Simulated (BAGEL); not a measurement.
**UHF/6-31G(d) (density fitting with qzvpp-jkfit, spherical functions) run of C4H4N (SMILES C=[C]CC#N)**

Aim: the energy change on altering one bond length of C4H4N at UHF/6-31G* (density fitting with qzvpp-jkfit, spherical functions), from 2 runs. 

Program for the calculation: BAGEL 1.2.2.

2 further runs of the same task are left out: 2 that didn't finish. Runs told in other sessions of the task aren't counted.

## Step 1: The structure to begin with

C4H4N: 9 atoms, total charge 0, spin state doublet. As SMILES, `C=[C]CC#N`. Geometry: relaxed at GFN2-xTB. This is one conformer, not always the lowest.

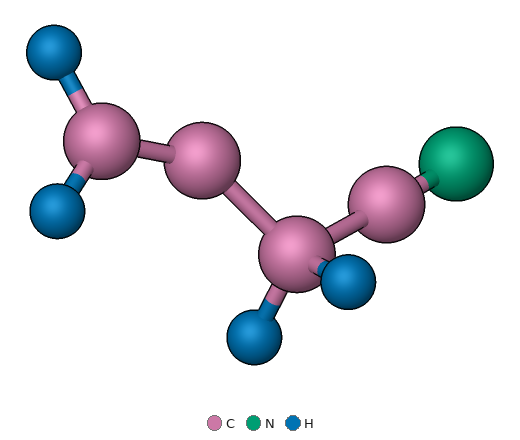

The structure, seen from a chosen angle (carbon pink, nitrogen teal, hydrogen blue).

## Step 2: A single-point energy at UHF/6-31G(d) (density fitting with qzvpp-jkfit, spherical functions)

input.json

```json
{ "bagel": [

{
  "title": "molecule",
  "basis": "6-31gs.json",
  "df_basis": "qzvpp-jkfit",
  "angstrom": true,
  "geometry": [
    { "atom": "C", "xyz": [      -0.019200,       1.111480,       1.416830 ] },
    { "atom": "C", "xyz": [      -0.149100,       0.512070,       0.281230 ] },
    { "atom": "C", "xyz": [       0.203160,      -0.702580,      -0.454480 ] },
    { "atom": "C", "xyz": [      -0.380230,      -0.677070,      -1.782110 ] },
    { "atom": "N", "xyz": [      -0.846200,      -0.641060,      -2.824110 ] },
    { "atom": "H", "xyz": [      -0.457110,       2.080970,       1.604280 ] },
    { "atom": "H", "xyz": [       0.531730,       0.700460,       2.267790 ] },
    { "atom": "H", "xyz": [       1.292310,      -0.787520,      -0.569050 ] },
    { "atom": "H", "xyz": [      -0.175350,      -1.596760,       0.059610 ] }
  ]
},

{ "title": "uhf", "nopen": 1 },

{ "title": "print", "file": "orbitals.molden", "orbitals": true }

]}
```

The basis set 6-31G* is read from a file made from the Basis Set Exchange's data (not shown).

Run with:

```console
BAGEL_NUM_THREADS=1 BAGEL input.json > input.out
```

The program printed:

```text
* using 1 threads per process

  ===============================================================
  ===============================================================

  *** Geometry ***

  { "atom" : "C", "xyz" : [     -0.036283,      2.100393,      2.677421 ] },
  { "atom" : "C", "xyz" : [     -0.281758,      0.967672,      0.531448 ] },
  { "atom" : "C", "xyz" : [      0.383917,     -1.327684,     -0.858843 ] },
  { "atom" : "C", "xyz" : [     -0.718531,     -1.279477,     -3.367700 ] },
  { "atom" : "N", "xyz" : [     -1.599086,     -1.211428,     -5.336794 ] },
  { "atom" : "H", "xyz" : [     -0.863813,      3.932463,      3.031650 ] },
  { "atom" : "H", "xyz" : [      1.004824,      1.323678,      4.285502 ] },
  { "atom" : "H", "xyz" : [      2.442112,     -1.488197,     -1.075349 ] },
  { "atom" : "H", "xyz" : [     -0.331363,     -3.017439,      0.112647 ] },

  Number of auxiliary basis functions:      449

  Since a DF basis is specified, we compute 2- and 3-index integrals:
    o Being stored without compression. Storage requirement is 0.022 GB

  Number of basis functions:       78
  Number of electrons      :       35

    * METHOD: MOLECULE                             0.19

  *** Open-shell HF ***

  === Nuclear Repulsion ===
   131.8438615011

      * DIIS with orbital gradients will be used.

  === UHF iteration (6-31gs.json) ===
      0       -207.90548151          0.04279059           0.10
      1       -208.02672450          0.03631245           0.11
      2       -208.05403902          0.03212455           0.10
      3       -208.14910890          0.00221468           0.10
      4       -208.15091991          0.00069787           0.10
      5       -208.15161798          0.00028408           0.10
      6       -208.15226588          0.00012324           0.11
      7       -208.15286089          0.00007771           0.10
      8       -208.15333953          0.00007049           0.10
      9       -208.15381497          0.00006516           0.10
[... 18 lines of this table left out ...]
     28       -208.15482715          0.00000002           0.10
     29       -208.15482715          0.00000002           0.10
     30       -208.15482715          0.00000001           0.10
     31       -208.15482715          0.00000001           0.10
    * SCF iteration converged.

    * S^2 (UHF) is 0.9428

    * Permanent dipole moment:
           (   -0.739931,     0.173248,    -1.518571) a.u.

    * METHOD: UHF                                  3.35

    * METHOD: PRINT                                0.01

  ===============================================================
```

Run time: 3.9 s. Hardware: 1 thread of Arm Neoverse V2, shared host; peak memory 0.1 GiB.

## Step 3: The distorted shape, same level

calc.json

```json
{ "bagel": [

{
  "title": "molecule",
  "basis": "6-31gs.json",
  "df_basis": "qzvpp-jkfit",
  "angstrom": "true",
  "geometry": [
    { "atom": "C", "xyz": [      -0.195333,       1.718817,       1.784692 ] },
    { "atom": "C", "xyz": [      -0.325233,       1.119407,       0.649092 ] },
    { "atom": "C", "xyz": [       0.203160,      -0.702580,      -0.454480 ] },
    { "atom": "C", "xyz": [      -0.380230,      -0.677070,      -1.782110 ] },
    { "atom": "N", "xyz": [      -0.846200,      -0.641060,      -2.824110 ] },
    { "atom": "H", "xyz": [      -0.633243,       2.688307,       1.972142 ] },
    { "atom": "H", "xyz": [       0.355597,       1.307797,       2.635652 ] },
    { "atom": "H", "xyz": [       1.292310,      -0.787520,      -0.569050 ] },
    { "atom": "H", "xyz": [      -0.175350,      -1.596760,       0.059610 ] }
  ]
},

{ "title": "uhf", "nopen": 1 },

{ "title": "print", "file": "orbitals.molden", "orbitals": "true" }

]}
```

The basis set 6-31G* is read from a file made from the Basis Set Exchange's data (not shown).

Run with:

```console
BAGEL_NUM_THREADS=1 BAGEL calc.json > calc.out
```

The program printed:

```text
* using 1 threads per process

  ===============================================================
  ===============================================================

  *** Geometry ***

  { "atom" : "C", "xyz" : [     -0.369126,      3.248093,      3.372579 ] },
  { "atom" : "C", "xyz" : [     -0.614601,      2.115373,      1.226606 ] },
  { "atom" : "C", "xyz" : [      0.383917,     -1.327684,     -0.858843 ] },
  { "atom" : "C", "xyz" : [     -0.718531,     -1.279477,     -3.367700 ] },
  { "atom" : "N", "xyz" : [     -1.599086,     -1.211428,     -5.336794 ] },
  { "atom" : "H", "xyz" : [     -1.196656,      5.080164,      3.726808 ] },
  { "atom" : "H", "xyz" : [      0.671981,      2.471378,      4.980660 ] },
  { "atom" : "H", "xyz" : [      2.442112,     -1.488197,     -1.075349 ] },
  { "atom" : "H", "xyz" : [     -0.331363,     -3.017439,      0.112647 ] },

  Number of auxiliary basis functions:      449

  Since a DF basis is specified, we compute 2- and 3-index integrals:
    o Being stored without compression. Storage requirement is 0.022 GB

  Number of basis functions:       78
  Number of electrons      :       35

    * METHOD: MOLECULE                             0.19

  *** Open-shell HF ***

  === Nuclear Repulsion ===
   120.3032564358

      * DIIS with orbital gradients will be used.

  === UHF iteration (6-31gs.json) ===
      0       -207.78981284          0.04100912           0.10
      1       -207.92071231          0.03519639           0.10
      2       -207.95336974          0.03114833           0.10
      3       -208.04775625          0.00233102           0.10
      4       -208.05210284          0.00096996           0.10
      5       -208.05388976          0.00038015           0.10
      6       -208.05504925          0.00023442           0.10
      7       -208.05579044          0.00015223           0.10
      8       -208.05631469          0.00010173           0.10
      9       -208.05659078          0.00007590           0.10
[... 33 lines of this table left out ...]
     43       -208.05716661          0.00000002           0.10
     44       -208.05716661          0.00000001           0.10
     45       -208.05716661          0.00000001           0.10
     46       -208.05716661          0.00000001           0.10
    * SCF iteration converged.

    * S^2 (UHF) is 1.0599

    * Permanent dipole moment:
           (   -0.708311,    -0.143462,    -1.866800) a.u.

    * METHOD: UHF                                  4.83

    * METHOD: PRINT                                0.01

  ===============================================================
```

It took 5.4 s on 1 thread of Arm Neoverse V2, shared host; peak memory 0.1 GiB.

## Step 4: Summary of results

Level: UHF/6-31G* (density fitting with qzvpp-jkfit, spherical functions).

| quantity | value |
| --- | --- |
| first shape: total energy | -208.15483 Eh |
| first shape: dipole moment | 4.32 D |
| first shape: ⟨S²⟩ | 0.943 |
| distorted shape: total energy | -208.05717 Eh |
| distorted shape: dipole moment | 5.09 D |
| distorted shape: ⟨S²⟩ | 1.060 |
| energy change with the C2–C3 bond stretched from 1.463 to 2.195 Å | 2.657 eV |

What this shows: With the C2–C3 bond stretched from 1.463 to 2.195 Å the energy rises by 2.66 eV (256 kJ/mol). The first shape isn't relaxed at this level, so the change isn't measured from a minimum. ⟨S²⟩ (first shape) is 0.94 where a pure doublet has 0.75: the reference is spin-contaminated. ⟨S²⟩ (distorted shape) is 1.06 where a pure doublet has 0.75: the reference is spin-contaminated.
